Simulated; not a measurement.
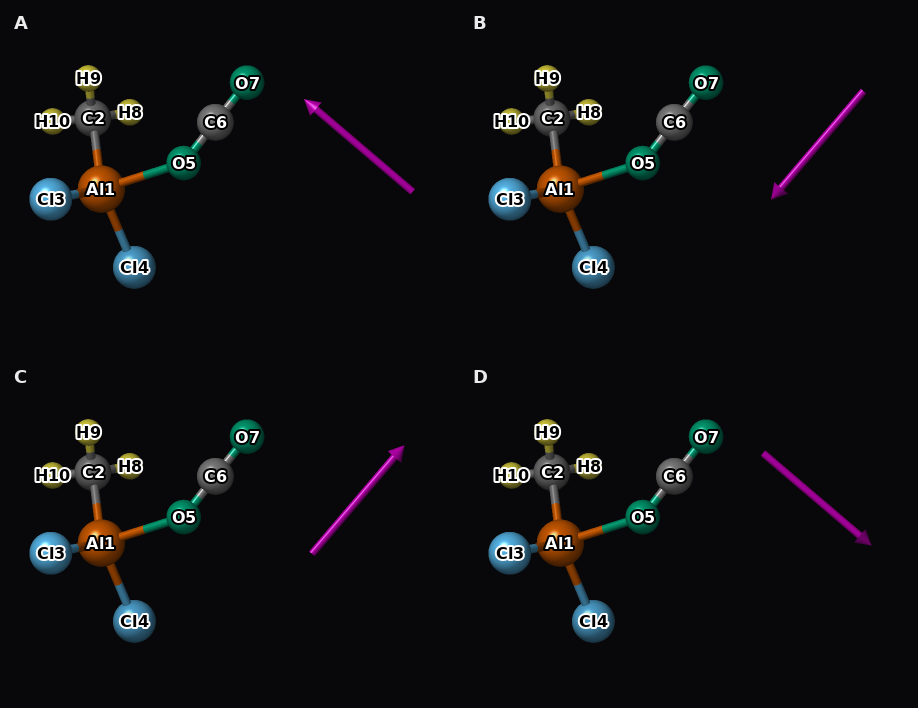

The same molecule four times, each with an arrow. Computed geometry: PBE0-D4/def2-TZVP optimisation. Properties computed with RKS PBE0-D4/def2-TZVP.

Which arrow points along the dipole moment, from the negative to the positive end?

C. The dipole moment is 3.77 D; it points from the side of Cl3, Cl4 to the side of O7 (the outermost atoms at the two ends).

Time and hardware: the PBE0-D4/def2-TZVP vibrational analysis behind this (10 atoms in its input) took 2.7 min (wall time) on 8 threads of Arm Neoverse V1. The host was shared with other jobs. The program was a development build.
